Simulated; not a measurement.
**Run report: GaSb, single-point calculation**

System: GaSb (P6₃mc, 4 atoms in the cell).
Method: DFT, PBE, uspp.

The structure was built on a prototype by a generator. The geometry comes from this level: r2SCAN.

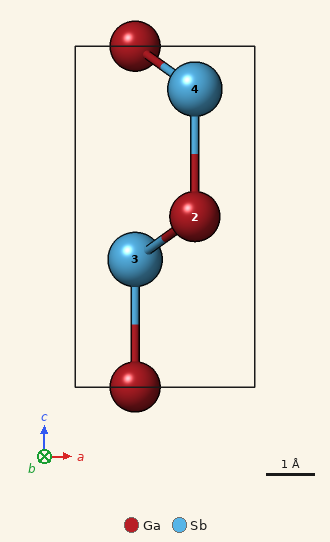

**Figure 1.** The input geometry (ball-and-stick view of the cell of the calculation, along the b axis; atoms are numbered from 1 in the order of the input). Near neighbours in the crystal (not all of them lie inside the picture): Ga has 4 Sb at 2.65 to 2.66 Å; Sb has 4 Ga at 2.65 to 2.66 Å.

**Input file**
```yaml
crystal:
  lattice:
    - [4.3236388108, 0.0, 0.0]
    - [-2.1618194054, 3.7443810469, 0.0]
    - [0.0, 0.0, 7.1199593586]
  atoms:
    - { symbol: Ga, position: [0.3333333333, 0.6666666667, 0.0004501398] }
    - { symbol: Ga, position: [0.6666666667, 0.3333333333, 0.5004501398] }
    - { symbol: Sb, position: [0.3333333333, 0.6666666667, 0.3745498602] }
    - { symbol: Sb, position: [0.6666666667, 0.3333333333, 0.8745498602] }
kpoints:
  mp_grid: { grid: [6, 6, 4] }
hamiltonian:
  xc: pbe
  pseudopotentials: { kind: uspp }
scf:
  occupations: { method: fermi_dirac, width: 0.02 }
  n_extra_bands: 5
output:
  forces: true
  stress: true
  eigenvalues: true
```

Launch command:
```bash
dft run input.yaml --threads 4 --pin off --max-ram 3686MiB --backend cpu --events-out ev --progress --plain --runs-dir out
```

**Output**
```
Error: YAML parse error: error: line 15 column 29: unknown variant `uspp`, expected one of nc, nc_fr, paw, paw_fr, all_electron
  --> <input>:15:29
   |
13 | hamiltonian:
14 |   xc: pbe
15 |   pseudopotentials: { kind: uspp }
   |                             ^ unknown variant `uspp`, expected one of nc, nc_fr, paw, paw_fr, all_electron
16 | scf:
17 |   occupations: { method: fermi_dirac, width: 0.02 }
   |
```

**Outcome**

| quantity | value |
| --- | --- |
| outcome | refused by the program |
| space group (tolerance 0.01 Å) | P6₃mc (186) |
| hardware | 4 CPU threads, shared host |

Some settings of this run were drawn to be unusual or wrong. The program refused the input: “YAML parse error: error: line 15 column 29: unknown variant `uspp`, expected one of nc, nc_fr, paw, paw_fr, all_electron --> <input>:15:29 | 13 | hamiltonian: 14 | xc: pbe 15 | pseudopotentials: { kind: uspp } | ^ unknown variant `uspp`, expected one of nc, nc_fr, paw, paw_fr, all_electron 16 | scf: 17 | occupations: …”

Timing: the run behind this (4 atoms in its input) lasted 0.01 s of wall time on 4 threads (processor not recorded). The program was a development build.
